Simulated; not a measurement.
CH6AlF: molecular dynamics (part 1 of 5)

System: CH6AlF.
Method: RKS B3LYP-D4/def2-SVP.

It belongs to a series of runs on one base structure; here: dynamics from the highest image of the converged band. Figures and captions count atoms from 1; the log counts them from 0 in places.

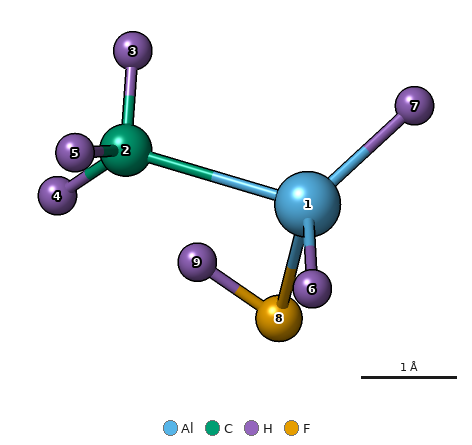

*The structure as given in the input (ball-and-stick view, seen at a tilt; atoms are numbered from 1 in the order of the input). Sticks mark near contacts.*

Bond lengths as drawn: Al–C 2.08 Å, Al–F 1.96 Å, Al–H 1.58 Å, C–H 1.10 to 1.11 Å and F–H 1.05 Å.

Results in brief

```tsv
quantity	value
outcome	finished
mean temperature over the second half	198 K
trajectory	200 steps, 100 fs
ensemble	nve
temperature in the input	300.0 K
time step	0.5 fs
potential energy (last step)	−10444.2434 eV
mean-field energy (last step)	−10444.0605 eV
largest force (length of the vector) (last step)	1.069 eV/Å
hardware	1 thread of Arm Neoverse V1, 24 GiB of memory available, shared host
wall time	7.4 min
peak memory	0.13 GiB
```

Remarks

So short a trajectory is not equilibrated.

Input
```yaml
crystal:
  periodic: [false, false, false]
  atoms:
    - { symbol: Al, position_ang: [-0.122629, -0.174333, 0.130892] }
    - { symbol: C, position_ang: [-0.040102, -0.04115, 2.204597] }
    - { symbol: H, position_ang: [-1.02012, 0.342459, 2.532174] }
    - { symbol: H, position_ang: [0.242575, -0.797728, 2.967715] }
    - { symbol: H, position_ang: [0.7182, 0.749755, 2.340962] }
    - { symbol: H, position_ang: [1.204392, 0.272524, -0.603105] }
    - { symbol: H, position_ang: [-1.569439, 0.039641, -0.468713] }
    - { symbol: F, position_ang: [0.077856, -2.062509, 0.614434] }
    - { symbol: H, position_ang: [0.078869, -1.488359, 1.496244] }
basis:
  gaussian: { orbitals: def2-SVP }
hamiltonian:
  xc: b3lyp
  dispersion: d4
md:
  timestep: 0.5
  n_steps: 200
  ensemble: nve
  temperature: 300.0
  initial_velocities: maxwell_boltzmann
  seed: 7207
```

Launched with:
```bash
dft run input.yaml --threads 1 --pin off --max-ram 2048MiB --backend cpu --events-out ev --progress --plain --runs-dir out
```

The program's output
```
Engine: dft, aarch64-unknown-linux-gnu
Functional definition: B3LYP
  parameter a0 = 0.2
  parameter ax = 0.72
  parameter ac = 0.81
  exchange = (1 - a0 - ax)*slater_x + ax*b88_x + a0*exact_x
  correlation = (1 - ac)*vwn_rpa_c + ac*lyp_c
805 factors; integrals over basis functions are off by at most 3.5e-4 eV
mean field evaluation 1: about -10438.8107 eV, gradient 4.9e1 eV
mean field evaluation 2: about -10436.6131 eV, gradient 5.5e1 eV
mean field evaluation 4: about -10444.2006 eV, gradient 5.2e-1 eV
mean field evaluation 8: about -10444.2071 eV, gradient 1.9e-2 eV
mean field -10444.20705851 eV, -383.8175300623 hartree, gradient 6.6e-5 eV, S^2 0.000000; 0 other end points of the search recorded, 0 dependent functions left out
the calculation of the forces begins
reference -10444.20729598 eV, -383.8175387892 hartree; 17, 17 occupied and 59, 59 virtual orbitals, 805 factors
md step     0: t =     0.00 fs  T =   300.0 K  F+E_penalty+E_count = -10444.39793327 eV  E_kin = 0.271446 eV  conserved = -10444.12648727 eV  (22 SCF iters)
these checks for a lower state are left out or cut short: starts, cluster_reference, orbital_swaps, neighbouring_geometries, increment
805 factors; integrals over basis functions are off by at most 3.5e-4 eV
mean field evaluation 16: about -10444.2034 eV, gradient 5.4e-2 eV
mean field -10444.20344914 eV, -383.8173974204 hartree, gradient 4.3e-5 eV, S^2 0.000000; 0 other end points of the search recorded, 0 dependent functions left out
the calculation of the forces begins
reference -10444.20368668 eV, -383.8174061499 hartree; 17, 17 occupied and 59, 59 virtual orbitals, 805 factors
md step     1: t =     0.50 fs  T =   296.1 K  F+E_penalty+E_count = -10444.39436726 eV  E_kin = 0.267902 eV  conserved = -10444.12646506 eV  (23 SCF iters, 3 dispersion substeps)
[... from here on the SCF iterations and repeated set-up lines of each step are left out, up to the last step ...]
md step     2: t =     1.00 fs  T =   284.9 K  F+E_penalty+E_count = -10444.38413448 eV  E_kin = 0.257775 eV  conserved = -10444.12635926 eV  (23 SCF iters, 3 dispersion substeps)
md step     3: t =     1.50 fs  T =   268.3 K  F+E_penalty+E_count = -10444.36897618 eV  E_kin = 0.242782 eV  conserved = -10444.12619422 eV  (23 SCF iters, 3 dispersion substeps)
md step     4: t =     2.00 fs  T =   249.2 K  F+E_penalty+E_count = -10444.35153369 eV  E_kin = 0.225514 eV  conserved = -10444.12601956 eV  (23 SCF iters, 3 dispersion substeps)
md step     5: t =     2.50 fs  T =   230.6 K  F+E_penalty+E_count = -10444.33457412 eV  E_kin = 0.208683 eV  conserved = -10444.12589147 eV  (23 SCF iters, 3 dispersion substeps)
md step     6: t =     3.00 fs  T =   214.7 K  F+E_penalty+E_count = -10444.32012575 eV  E_kin = 0.194278 eV  conserved = -10444.12584776 eV  (22 SCF iters, 3 dispersion substeps)
md step     7: t =     3.50 fs  T =   202.3 K  F+E_penalty+E_count = -10444.30890134 eV  E_kin = 0.183012 eV  conserved = -10444.12588978 eV  (23 SCF iters, 3 dispersion substeps)
md step     8: t =     4.00 fs  T =   192.6 K  F+E_penalty+E_count = -10444.30026975 eV  E_kin = 0.174284 eV  conserved = -10444.12598538 eV  (23 SCF iters, 3 dispersion substeps)
md step     9: t =     4.50 fs  T =   184.2 K  F+E_penalty+E_count = -10444.29274655 eV  E_kin = 0.166660 eV  conserved = -10444.12608678 eV  (23 SCF iters, 3 dispersion substeps)
md step    10: t =     5.00 fs  T =   175.3 K  F+E_penalty+E_count = -10444.28472931 eV  E_kin = 0.158576 eV  conserved = -10444.12615312 eV  (23 SCF iters, 3 dispersion substeps)
md step    11: t =     5.50 fs  T =   164.6 K  F+E_penalty+E_count = -10444.27513920 eV  E_kin = 0.148975 eV  conserved = -10444.12616393 eV  (23 SCF iters, 3 dispersion substeps)
md step    12: t =     6.00 fs  T =   152.1 K  F+E_penalty+E_count = -10444.26375476 eV  E_kin = 0.137633 eV  conserved = -10444.12612130 eV  (24 SCF iters, 3 dispersion substeps)
md step    13: t =     6.50 fs  T =   138.3 K  F+E_penalty+E_count = -10444.25120111 eV  E_kin = 0.125159 eV  conserved = -10444.12604227 eV  (23 SCF iters, 3 dispersion substeps)
md step    14: t =     7.00 fs  T =   124.6 K  F+E_penalty+E_count = -10444.23868975 eV  E_kin = 0.112738 eV  conserved = -10444.12595132 eV  (23 SCF iters, 3 dispersion substeps)
md step    15: t =     7.50 fs  T =   112.5 K  F+E_penalty+E_count = -10444.22763438 eV  E_kin = 0.101761 eV  conserved = -10444.12587292 eV  (24 SCF iters, 3 dispersion substeps)
md step    16: t =     8.00 fs  T =   103.3 K  F+E_penalty+E_count = -10444.21925698 eV  E_kin = 0.093430 eV  conserved = -10444.12582728 eV  (24 SCF iters, 3 dispersion substeps)
md step    17: t =     8.50 fs  T =    97.7 K  F+E_penalty+E_count = -10444.21426333 eV  E_kin = 0.088437 eV  conserved = -10444.12582650 eV  (25 SCF iters, 3 dispersion substeps)
md step    18: t =     9.00 fs  T =    95.9 K  F+E_penalty+E_count = -10444.21264938 eV  E_kin = 0.086778 eV  conserved = -10444.12587182 eV  (23 SCF iters, 3 dispersion substeps)
md step    19: t =     9.50 fs  T =    97.0 K  F+E_penalty+E_count = -10444.21368375 eV  E_kin = 0.087732 eV  conserved = -10444.12595192 eV  (25 SCF iters, 3 dispersion substeps)
md step    20: t =    10.00 fs  T =    99.5 K  F+E_penalty+E_count = -10444.21609217 eV  E_kin = 0.090049 eV  conserved = -10444.12604350 eV  (25 SCF iters, 3 dispersion substeps)
md step    21: t =    10.50 fs  T =   102.0 K  F+E_penalty+E_count = -10444.21842808 eV  E_kin = 0.092312 eV  conserved = -10444.12611618 eV  (25 SCF iters, 3 dispersion substeps)
md step    22: t =    11.00 fs  T =   103.2 K  F+E_penalty+E_count = -10444.21954963 eV  E_kin = 0.093408 eV  conserved = -10444.12614167 eV  (25 SCF iters, 3 dispersion substeps)
md step    23: t =    11.50 fs  T =   102.7 K  F+E_penalty+E_count = -10444.21905474 eV  E_kin = 0.092949 eV  conserved = -10444.12610605 eV  (25 SCF iters, 3 dispersion substeps)
md step    24: t =    12.00 fs  T =   101.1 K  F+E_penalty+E_count = -10444.21748690 eV  E_kin = 0.091467 eV  conserved = -10444.12601969 eV  (22 SCF iters, 3 dispersion substeps)
md step    25: t =    12.50 fs  T =    99.7 K  F+E_penalty+E_count = -10444.21616679 eV  E_kin = 0.090249 eV  conserved = -10444.12591781 eV  (22 SCF iters, 3 dispersion substeps)
md step    26: t =    13.00 fs  T =   100.4 K  F+E_penalty+E_count = -10444.21664912 eV  E_kin = 0.090802 eV  conserved = -10444.12584742 eV  (21 SCF iters, 3 dispersion substeps)
md step    27: t =    13.50 fs  T =   104.1 K  F+E_penalty+E_count = -10444.22000576 eV  E_kin = 0.094160 eV  conserved = -10444.12584527 eV  (24 SCF iters, 3 dispersion substeps)
md step    28: t =    14.00 fs  T =   110.9 K  F+E_penalty+E_count = -10444.22626823 eV  E_kin = 0.100349 eV  conserved = -10444.12591891 eV  (23 SCF iters, 3 dispersion substeps)
md step    29: t =    14.50 fs  T =   119.7 K  F+E_penalty+E_count = -10444.23431035 eV  E_kin = 0.108267 eV  conserved = -10444.12604343 eV  (23 SCF iters, 3 dispersion substeps)
md step    30: t =    15.00 fs  T =   128.3 K  F+E_penalty+E_count = -10444.24222219 eV  E_kin = 0.116047 eV  conserved = -10444.12617518 eV  (23 SCF iters, 3 dispersion substeps)
md step    31: t =    15.50 fs  T =   134.5 K  F+E_penalty+E_count = -10444.24797538 eV  E_kin = 0.121703 eV  conserved = -10444.12627214 eV  (22 SCF iters, 3 dispersion substeps)
md step    32: t =    16.00 fs  T =   136.8 K  F+E_penalty+E_count = -10444.25007573 eV  E_kin = 0.123767 eV  conserved = -10444.12630857 eV  (23 SCF iters, 3 dispersion substeps)
md step    33: t =    16.50 fs  T =   134.5 K  F+E_penalty+E_count = -10444.24797535 eV  E_kin = 0.121697 eV  conserved = -10444.12627881 eV  (23 SCF iters, 3 dispersion substeps)
md step    34: t =    17.00 fs  T =   128.2 K  F+E_penalty+E_count = -10444.24217443 eV  E_kin = 0.115981 eV  conserved = -10444.12619312 eV  (23 SCF iters, 3 dispersion substeps)
md step    35: t =    17.50 fs  T =   119.4 K  F+E_penalty+E_count = -10444.23406572 eV  E_kin = 0.107994 eV  conserved = -10444.12607152 eV  (24 SCF iters, 3 dispersion substeps)
md step    36: t =    18.00 fs  T =   110.2 K  F+E_penalty+E_count = -10444.22561291 eV  E_kin = 0.099673 eV  conserved = -10444.12593949 eV  (23 SCF iters, 3 dispersion substeps)
md step    37: t =    18.50 fs  T =   102.9 K  F+E_penalty+E_count = -10444.21893494 eV  E_kin = 0.093109 eV  conserved = -10444.12582562 eV  (24 SCF iters, 3 dispersion substeps)
md step    38: t =    19.00 fs  T =    99.6 K  F+E_penalty+E_count = -10444.21584515 eV  E_kin = 0.090087 eV  conserved = -10444.12575800 eV  (23 SCF iters, 3 dispersion substeps)
md step    39: t =    19.50 fs  T =   101.3 K  F+E_penalty+E_count = -10444.21740659 eV  E_kin = 0.091648 eV  conserved = -10444.12575826 eV  (21 SCF iters, 3 dispersion substeps)
md step    40: t =    20.00 fs  T =   108.1 K  F+E_penalty+E_count = -10444.22360444 eV  E_kin = 0.097772 eV  conserved = -10444.12583244 eV  (21 SCF iters, 3 dispersion substeps)
md step    41: t =    20.50 fs  T =   118.6 K  F+E_penalty+E_count = -10444.23326788 eV  E_kin = 0.107303 eV  conserved = -10444.12596454 eV  (21 SCF iters, 3 dispersion substeps)
md step    42: t =    21.00 fs  T =   130.7 K  F+E_penalty+E_count = -10444.24433444 eV  E_kin = 0.118217 eV  conserved = -10444.12611730 eV  (23 SCF iters, 3 dispersion substeps)
md step    43: t =    21.50 fs  T =   141.7 K  F+E_penalty+E_count = -10444.25443505 eV  E_kin = 0.128192 eV  conserved = -10444.12624297 eV  (23 SCF iters, 3 dispersion substeps)
md step    44: t =    22.00 fs  T =   149.6 K  F+E_penalty+E_count = -10444.26162967 eV  E_kin = 0.135329 eV  conserved = -10444.12630108 eV  (24 SCF iters, 3 dispersion substeps)
md step    45: t =    22.50 fs  T =   153.3 K  F+E_penalty+E_count = -10444.26502372 eV  E_kin = 0.138748 eV  conserved = -10444.12627548 eV  (23 SCF iters, 3 dispersion substeps)
md step    46: t =    23.00 fs  T =   153.4 K  F+E_penalty+E_count = -10444.26500741 eV  E_kin = 0.138825 eV  conserved = -10444.12618286 eV  (23 SCF iters, 3 dispersion substeps)
md step    47: t =    23.50 fs  T =   151.3 K  F+E_penalty+E_count = -10444.26299485 eV  E_kin = 0.136928 eV  conserved = -10444.12606685 eV  (22 SCF iters, 3 dispersion substeps)
md step    48: t =    24.00 fs  T =   149.0 K  F+E_penalty+E_count = -10444.26075824 eV  E_kin = 0.134780 eV  conserved = -10444.12597818 eV  (24 SCF iters, 3 dispersion substeps)
md step    49: t =    24.50 fs  T =   147.8 K  F+E_penalty+E_count = -10444.25965682 eV  E_kin = 0.133706 eV  conserved = -10444.12595081 eV  (24 SCF iters, 3 dispersion substeps)
md step    50: t =    25.00 fs  T =   148.2 K  F+E_penalty+E_count = -10444.26012128 eV  E_kin = 0.134134 eV  conserved = -10444.12598681 eV  (24 SCF iters, 3 dispersion substeps)
md step    51: t =    25.50 fs  T =   149.8 K  F+E_penalty+E_count = -10444.26161676 eV  E_kin = 0.135557 eV  conserved = -10444.12605956 eV  (24 SCF iters, 3 dispersion substeps)
md step    52: t =    26.00 fs  T =   151.3 K  F+E_penalty+E_count = -10444.26304133 eV  E_kin = 0.136910 eV  conserved = -10444.12613089 eV  (25 SCF iters, 3 dispersion substeps)
md step    53: t =    26.50 fs  T =   151.6 K  F+E_penalty+E_count = -10444.26330545 eV  E_kin = 0.137135 eV  conserved = -10444.12617048 eV  (25 SCF iters, 3 dispersion substeps)
md step    54: t =    27.00 fs  T =   149.9 K  F+E_penalty+E_count = -10444.26180220 eV  E_kin = 0.135636 eV  conserved = -10444.12616661 eV  (25 SCF iters, 3 dispersion substeps)
md step    55: t =    27.50 fs  T =   146.4 K  F+E_penalty+E_count = -10444.25859955 eV  E_kin = 0.132474 eV  conserved = -10444.12612595 eV  (24 SCF iters, 3 dispersion substeps)
md step    56: t =    28.00 fs  T =   141.8 K  F+E_penalty+E_count = -10444.25434903 eV  E_kin = 0.128283 eV  conserved = -10444.12606608 eV  (24 SCF iters, 3 dispersion substeps)
md step    57: t =    28.50 fs  T =   137.1 K  F+E_penalty+E_count = -10444.25001509 eV  E_kin = 0.124007 eV  conserved = -10444.12600761 eV  (24 SCF iters, 3 dispersion substeps)
md step    58: t =    29.00 fs  T =   133.3 K  F+E_penalty+E_count = -10444.24655391 eV  E_kin = 0.120587 eV  conserved = -10444.12596690 eV  (23 SCF iters, 3 dispersion substeps)
md step    59: t =    29.50 fs  T =   131.2 K  F+E_penalty+E_count = -10444.24465070 eV  E_kin = 0.118698 eV  conserved = -10444.12595259 eV  (24 SCF iters, 3 dispersion substeps)
md step    60: t =    30.00 fs  T =   131.1 K  F+E_penalty+E_count = -10444.24457601 eV  E_kin = 0.118612 eV  conserved = -10444.12596442 eV  (24 SCF iters, 3 dispersion substeps)
md step    61: t =    30.50 fs  T =   132.8 K  F+E_penalty+E_count = -10444.24617918 eV  E_kin = 0.120184 eV  conserved = -10444.12599539 eV  (23 SCF iters, 3 dispersion substeps)
md step    62: t =    31.00 fs  T =   135.9 K  F+E_penalty+E_count = -10444.24899330 eV  E_kin = 0.122958 eV  conserved = -10444.12603503 eV  (23 SCF iters, 3 dispersion substeps)
md step    63: t =    31.50 fs  T =   139.6 K  F+E_penalty+E_count = -10444.25240139 eV  E_kin = 0.126329 eV  conserved = -10444.12607270 eV  (24 SCF iters, 3 dispersion substeps)
md step    64: t =    32.00 fs  T =   143.4 K  F+E_penalty+E_count = -10444.25581201 eV  E_kin = 0.129713 eV  conserved = -10444.12609930 eV  (23 SCF iters, 3 dispersion substeps)
md step    65: t =    32.50 fs  T =   146.7 K  F+E_penalty+E_count = -10444.25881598 eV  E_kin = 0.132709 eV  conserved = -10444.12610675 eV  (23 SCF iters, 3 dispersion substeps)
md step    66: t =    33.00 fs  T =   149.5 K  F+E_penalty+E_count = -10444.26132197 eV  E_kin = 0.135233 eV  conserved = -10444.12608874 eV  (23 SCF iters, 3 dispersion substeps)
md step    67: t =    33.50 fs  T =   152.1 K  F+E_penalty+E_count = -10444.26364979 eV  E_kin = 0.137604 eV  conserved = -10444.12604534 eV  (23 SCF iters, 3 dispersion substeps)
md step    68: t =    34.00 fs  T =   155.3 K  F+E_penalty+E_count = -10444.26650853 eV  E_kin = 0.140519 eV  conserved = -10444.12598958 eV  (23 SCF iters, 3 dispersion substeps)
md step    69: t =    34.50 fs  T =   160.1 K  F+E_penalty+E_count = -10444.27077311 eV  E_kin = 0.144826 eV  conserved = -10444.12594738 eV  (23 SCF iters, 3 dispersion substeps)
md step    70: t =    35.00 fs  T =   167.0 K  F+E_penalty+E_count = -10444.27707515 eV  E_kin = 0.151129 eV  conserved = -10444.12594606 eV  (23 SCF iters, 3 dispersion substeps)
md step    71: t =    35.50 fs  T =   176.2 K  F+E_penalty+E_count = -10444.28538995 eV  E_kin = 0.159393 eV  conserved = -10444.12599650 eV  (24 SCF iters, 3 dispersion substeps)
md step    72: t =    36.00 fs  T =   186.5 K  F+E_penalty+E_count = -10444.29487584 eV  E_kin = 0.168791 eV  conserved = -10444.12608471 eV  (23 SCF iters, 3 dispersion substeps)
md step    73: t =    36.50 fs  T =   196.6 K  F+E_penalty+E_count = -10444.30409398 eV  E_kin = 0.177916 eV  conserved = -10444.12617825 eV  (24 SCF iters, 3 dispersion substeps)
md step    74: t =    37.00 fs  T =   204.8 K  F+E_penalty+E_count = -10444.31150921 eV  E_kin = 0.185266 eV  conserved = -10444.12624286 eV  (24 SCF iters, 3 dispersion substeps)
md step    75: t =    37.50 fs  T =   209.7 K  F+E_penalty+E_count = -10444.31602282 eV  E_kin = 0.189765 eV  conserved = -10444.12625817 eV  (23 SCF iters, 3 dispersion substeps)
md step    76: t =    38.00 fs  T =   211.2 K  F+E_penalty+E_count = -10444.31730662 eV  E_kin = 0.191085 eV  conserved = -10444.12622205 eV  (24 SCF iters, 3 dispersion substeps)
md step    77: t =    38.50 fs  T =   209.7 K  F+E_penalty+E_count = -10444.31585040 eV  E_kin = 0.189702 eV  conserved = -10444.12614829 eV  (25 SCF iters, 3 dispersion substeps)
md step    78: t =    39.00 fs  T =   206.3 K  F+E_penalty+E_count = -10444.31275890 eV  E_kin = 0.186700 eV  conserved = -10444.12605895 eV  (23 SCF iters, 3 dispersion substeps)
md step    79: t =    39.50 fs  T =   202.7 K  F+E_penalty+E_count = -10444.30940674 eV  E_kin = 0.183429 eV  conserved = -10444.12597778 eV  (24 SCF iters, 3 dispersion substeps)
md step    80: t =    40.00 fs  T =   200.2 K  F+E_penalty+E_count = -10444.30706069 eV  E_kin = 0.181136 eV  conserved = -10444.12592490 eV  (24 SCF iters, 3 dispersion substeps)
md step    81: t =    40.50 fs  T =   199.6 K  F+E_penalty+E_count = -10444.30655606 eV  E_kin = 0.180643 eV  conserved = -10444.12591332 eV  (25 SCF iters, 3 dispersion substeps)
md step    82: t =    41.00 fs  T =   201.3 K  F+E_penalty+E_count = -10444.30808432 eV  E_kin = 0.182137 eV  conserved = -10444.12594741 eV  (25 SCF iters, 3 dispersion substeps)
md step    83: t =    41.50 fs  T =   204.6 K  F+E_penalty+E_count = -10444.31112363 eV  E_kin = 0.185102 eV  conserved = -10444.12602162 eV  (23 SCF iters, 3 dispersion substeps)
md step    84: t =    42.00 fs  T =   208.2 K  F+E_penalty+E_count = -10444.31452901 eV  E_kin = 0.188408 eV  conserved = -10444.12612083 eV  (23 SCF iters, 3 dispersion substeps)
md step    85: t =    42.50 fs  T =   210.6 K  F+E_penalty+E_count = -10444.31677950 eV  E_kin = 0.190558 eV  conserved = -10444.12622149 eV  (22 SCF iters, 3 dispersion substeps)
md step    86: t =    43.00 fs  T =   210.1 K  F+E_penalty+E_count = -10444.31635836 eV  E_kin = 0.190063 eV  conserved = -10444.12629518 eV  (23 SCF iters, 3 dispersion substeps)
md step    87: t =    43.50 fs  T =   205.4 K  F+E_penalty+E_count = -10444.31220389 eV  E_kin = 0.185889 eV  conserved = -10444.12631478 eV  (23 SCF iters, 3 dispersion substeps)
md step    88: t =    44.00 fs  T =   196.6 K  F+E_penalty+E_count = -10444.30412360 eV  E_kin = 0.177859 eV  conserved = -10444.12626464 eV  (23 SCF iters, 3 dispersion substeps)
md step    89: t =    44.50 fs  T =   184.4 K  F+E_penalty+E_count = -10444.29302290 eV  E_kin = 0.166874 eV  conserved = -10444.12614910 eV  (24 SCF iters, 3 dispersion substeps)
md step    90: t =    45.00 fs  T =   171.1 K  F+E_penalty+E_count = -10444.28081627 eV  E_kin = 0.154820 eV  conserved = -10444.12599604 eV  (23 SCF iters, 3 dispersion substeps)
md step    91: t =    45.50 fs  T =   159.3 K  F+E_penalty+E_count = -10444.26997587 eV  E_kin = 0.144125 eV  conserved = -10444.12585067 eV  (23 SCF iters, 3 dispersion substeps)
md step    92: t =    46.00 fs  T =   151.5 K  F+E_penalty+E_count = -10444.26282246 eV  E_kin = 0.137063 eV  conserved = -10444.12575975 eV  (23 SCF iters, 3 dispersion substeps)
md step    93: t =    46.50 fs  T =   149.3 K  F+E_penalty+E_count = -10444.26079991 eV  E_kin = 0.135046 eV  conserved = -10444.12575385 eV  (23 SCF iters, 3 dispersion substeps)
md step    94: t =    47.00 fs  T =   152.7 K  F+E_penalty+E_count = -10444.26400576 eV  E_kin = 0.138170 eV  conserved = -10444.12583566 eV  (24 SCF iters, 3 dispersion substeps)
md step    95: t =    47.50 fs  T =   160.4 K  F+E_penalty+E_count = -10444.27115598 eV  E_kin = 0.145177 eV  conserved = -10444.12597935 eV  (23 SCF iters, 3 dispersion substeps)
md step    96: t =    48.00 fs  T =   170.0 K  F+E_penalty+E_count = -10444.27999168 eV  E_kin = 0.153851 eV  conserved = -10444.12614057 eV  (24 SCF iters, 3 dispersion substeps)
md step    97: t =    48.50 fs  T =   178.7 K  F+E_penalty+E_count = -10444.28797225 eV  E_kin = 0.161700 eV  conserved = -10444.12627246 eV  (23 SCF iters, 3 dispersion substeps)
md step    98: t =    49.00 fs  T =   184.2 K  F+E_penalty+E_count = -10444.29300861 eV  E_kin = 0.166668 eV  conserved = -10444.12634102 eV  (23 SCF iters, 3 dispersion substeps)
md step    99: t =    49.50 fs  T =   185.3 K  F+E_penalty+E_count = -10444.29399902 eV  E_kin = 0.167665 eV  conserved = -10444.12633406 eV  (23 SCF iters, 3 dispersion substeps)
md step   100: t =    50.00 fs  T =   182.1 K  F+E_penalty+E_count = -10444.29102716 eV  E_kin = 0.164766 eV  conserved = -10444.12626148 eV  (23 SCF iters, 3 dispersion substeps)
```
